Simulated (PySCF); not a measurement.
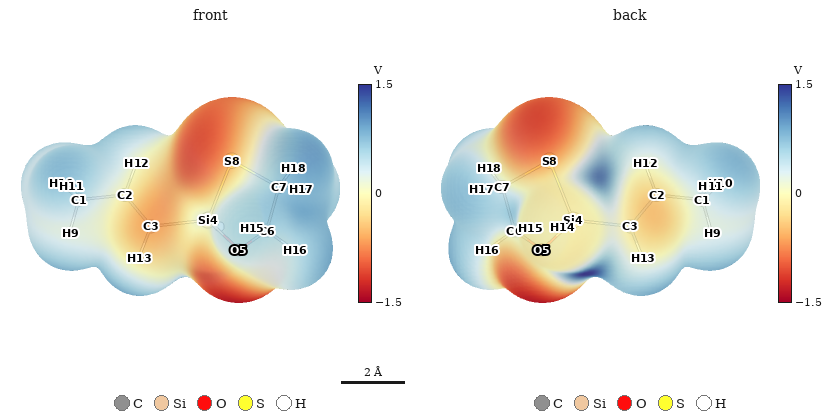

Figure 1: C5H10OSSi. The molecular electrostatic potential painted on the density surface at 0.002 e/bohr³, seen from the front and from behind; the colour scale runs from red (negative) to blue (positive).

Geometry: GFN2-xTB.

Theory: PBE0/pcSseg-1, SCF density, gas phase, non-relativistic in PySCF.

```tsv
atom	x (Å)	y (Å)	z (Å)
C	3.5269	0.0248	0.0063
C	2.0728	-0.2767	0.1167
C	1.2437	-0.4130	-0.9123
Si	-0.5648	-0.8611	-0.7760
O	-1.5692	0.1214	-1.6101
C	-2.4694	0.9159	-0.8894
C	-2.8509	0.2422	0.4201
S	-1.3385	-0.4202	1.1871
H	3.8270	0.1447	-1.0320
H	4.1054	-0.7846	0.4517
H	3.7648	0.9356	0.5549
H	1.6956	-0.3896	1.1255
H	1.6411	-0.3052	-1.9139
H	-0.9007	-2.2277	-1.1614
H	-2.0038	1.8880	-0.6893
H	-3.3559	1.0677	-1.5130
H	-3.5242	-0.5963	0.2426
H	-3.3087	0.9406	1.1160
```

Question: Describe the electrostatic potential map.

Answer: The most negative region (about −1.3 V) lies over O5, the most positive (about +1.3 V) over Si4. O5 is a likely acceptor of a hydrogen bond.

Question: What dipole moment does the calculation give?

Answer: Its dipole moment is 1.00 D.

The PBE0/pcSseg-1 NMR shielding run behind this (18 atoms in its input) needed 77 s (wall time) on one thread of Arm Neoverse N1, with a peak memory of 0.9 GiB. The host was shared with other jobs.
